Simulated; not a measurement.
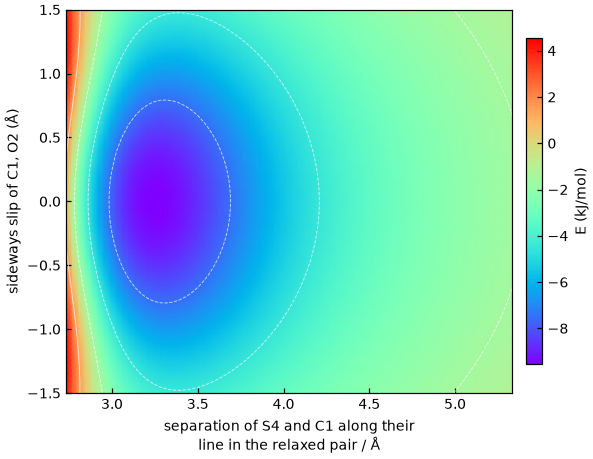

Energy landscape of the pair CO···O₂S. 
- First axis: separation of S4 and C1 along their line in the relaxed pair. Second axis: sideways slip of C1, O2.
- Nothing is relaxed (both partners rigid).
- The scan uses a 15 × 15 grid.
- Points are written as (first, second).
- All energies are given in kJ/mol relative to the two partners far apart, frozen as in the relaxed pair, each in its own basis (no counterpoise correction).
- These are results of RKS B3LYP-D4/def2-SVPD, not measurements.

In the figure: a smooth colour map with a few white contour lines. Between grid points the surface is interpolated. 

**What does the map say about the system?**

The lowest grid point is at (3.184 Å, 0.000 Å), −9.4 kJ/mol from the two partners far apart, frozen as in the relaxed pair, each in its own basis (no counterpoise correction). No other kind of well shows on this grid. The highest grid point, (2.734 Å, 1.286 Å), lies 14.0 kJ/mol above the lowest. Round the minimum the two coordinates are nearly uncoupled.

Each point was launched as `dft run input.yaml --threads 1 --pin off --max-ram 2560MiB --backend cpu --events-out ev --progress --plain --runs-dir out`. The whole map (225 points run) took 9.3 min on 1 thread of Intel(R) Xeon(R) 6975P-C (Granite Rapids) (shared host).
